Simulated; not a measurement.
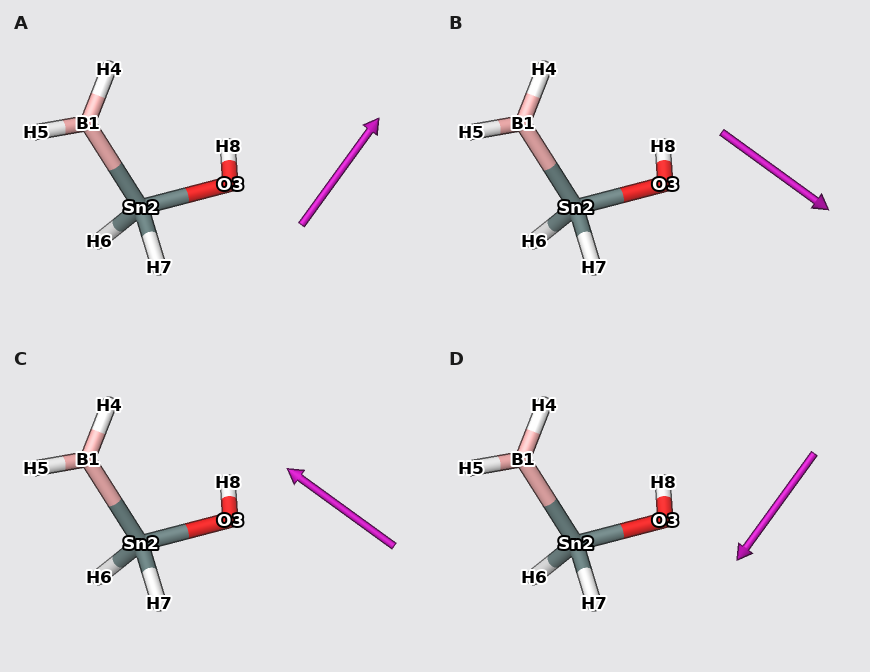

The same molecule four times, each with an arrow. The geometry was computed by an optimisation with PBE-D4/def2-SVP. No frequency run is at hand to confirm it as a minimum. Method: RKS PBE-D4/def2-SVP, core potentials on Sn.

> Which arrow points along the dipole moment, from the negative to the positive end?

C. The dipole moment is 2.26 D; it points from the side of O3 to the side of H5 (the outermost atoms at the two ends).

The run behind this (8 atoms in its input) took 22 s on 2 threads of Arm Neoverse V2. The host was shared with other jobs. The program was a development build.
